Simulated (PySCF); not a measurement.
Run report: SiF (charge +2), single-point calculation

- system: SiF, charge +2, multiplicity 2
- method: UHF/def2-svp, mp2 (PySCF 2.14.0)

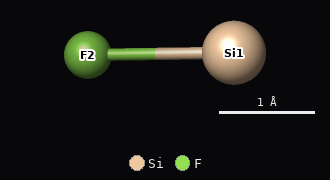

*The structure (ball-and-stick view, seen at an oblique angle; atoms are numbered from 1 in the order of the input).*

Bond lengths as drawn: F–Si 1.64 Å.

Input
```python
from pyscf import gto, scf, mp

mol = gto.M(
    atom='Si 0 0 0; F 0 0 1.635',
    basis='def2-svp',
    charge=2,
    spin=1,
    symmetry=True,
    verbose=4,
)
mf = scf.UHF(mol)
mf = mf.newton()
mf.kernel()
mp.MP2(mf, frozen=6).kernel()
mf.dip_moment()
print('orbital energies (hartree):', [e[max(0, n-3):n+3].round(4) for e, n in zip(mf.mo_energy, mol.nelec)])
```

Command:
```bash
OMP_NUM_THREADS=1 python input.py
```

Log
```
PySCF version 2.14.0

[INPUT] verbose = 4
[INPUT] num. atoms = 2
[INPUT] num. electrons = 21
[INPUT] charge = 2
[INPUT] spin (= nelec alpha-beta = 2S) = 1
[INPUT] symmetry True subgroup None
[INPUT] Mole.unit = angstrom
[INPUT] Symbol           X                Y                Z      unit          X                Y                Z       unit  Magmom
[INPUT]  1 Si     0.000000000000   0.000000000000   0.000000000000 AA    0.000000000000   0.000000000000   0.000000000000 Bohr   0.0
[INPUT]  2 F      0.000000000000   0.000000000000   1.635000000000 AA    0.000000000000   0.000000000000   3.089702213664 Bohr   0.0

nuclear repulsion = 40.780629098422
point group symmetry = Coov
symmetry origin: [0.         0.         1.20901391]
symmetry axis x: [1. 0. 0.]
symmetry axis y: [0. 1. 0.]
symmetry axis z: [0. 0. 1.]
num. orbitals of irrep A1 = 14
num. orbitals of irrep E1x = 7
num. orbitals of irrep E1y = 7
num. orbitals of irrep E2x = 2
num. orbitals of irrep E2y = 2
number of shells = 14
number of NR pGTOs = 60
number of NR cGTOs = 32
basis = def2-svp
ecp = {}
Freeze 0 electrons in irreps []
    21 free electrons in irreps A1 E1x E1y E2x E2y

******** <class 'pyscf.soscf.newton_ah.SecondOrderSymAdaptedUHF'> ********
method = SecondOrderSymAdaptedUHF
initial guess = minao
damping factor = 0
level_shift factor = 0
DIIS = <class 'pyscf.scf.diis.CDIIS'>
diis_start_cycle = 1
diis_space = 8
diis_damp = 0
SCF conv_tol = 1e-09
SCF conv_tol_grad = None
SCF max_cycles = 50
direct_scf = True
direct_scf_tol = 1e-13
number electrons alpha = 11  beta = 10
******** <class 'pyscf.scf.uhf_symm.SymAdaptedUHF'> Newton solver flags ********
SCF tol = 1e-09
conv_tol_grad = None
max. SCF cycles = 50
direct_scf = True
direct_scf_tol = 1e-13
max_cycle_inner = 12
max_stepsize = 0.05
ah_start_tol = 1e+09
ah_level_shift = 0
ah_conv_tol = 1e-12
ah_lindep = 1e-14
ah_start_cycle = 1
ah_max_cycle = 40
ah_grad_trust_region = 2.5
kf_interval = 4
kf_trust_region = 5
canonicalization = True
Set conv_tol_grad to 3.16228e-05
alpha HOMO (A1) = -0.395890550525718  LUMO (E1x) = -0.0321164391125173
beta  HOMO (E1x) = -0.699361154610018  LUMO (A1) = -0.395890550525718

WARN: HOMO -0.395890550525718 >= LUMO -0.395890550525718

WARN: alpha-A1 HOMO -0.395890550525718 > system LUMO -0.395890550525718

WARN: beta-A1 LUMO -0.395890550525718 < system HOMO -0.395890550525718

Initial guess E= -387.065343379464  |g|= 0.392221
macro= 0  E= -387.174650549885  delta_E= -0.109307  |g|= 0.0202875  4 KF 13 JK
macro= 1  E= -387.174971835111  delta_E= -0.000321285  |g|= 8.19801e-05  3 KF 12 JK
macro= 2  E= -387.174971835112  delta_E= -5.68434e-14  |g|= 3.49672e-06  1 KF 2 JK
Canonicalize SCF orbitals
macro X = 3  E=-387.174971835112  |g|= 3.49672e-06  total 9 KF 31 JK
converged SCF energy = -387.174971835112  <S^2> = 0.77680173  2S+1 = 2.0266245

******** <class 'pyscf.mp.ump2.UMP2'> ********
nocc = (np.int64(5), np.int64(4)), nmo = (26, 26)
frozen orbitals 6
E(UMP2) = -387.404554708339  E_corr = -0.229582873227362
E(SCS-UMP2) = -387.395518271774  E_corr = -0.220546436662713
E_corr(same-spin) = -0.0634073206270635
E_corr(oppo-spin) = -0.166175552600298

WARN: System has nonzero charge 2; the dipole moment is origin-dependent.
Location of origin: [0. 0. 0.]

Dipole moment(X, Y, Z, Debye):  0.00000,  0.00000, -1.09644
orbital energies (hartree): [array([-1.2601, -1.2601, -1.1805, -0.5839, -0.5839, -0.435 ]), array([-1.2469, -1.2436, -1.2436, -0.7166, -0.5248, -0.5248])]
```

Summary

```csv
quantity,value
outcome,converged
SCF energy,−387.174972 hartree
⟨S²⟩,0.777
hardware,"1 CPU thread, shared host"
wall time,1.8 s
```

Hardware used: one thread of Intel Xeon Platinum 8175M. The machine was shared with other jobs.
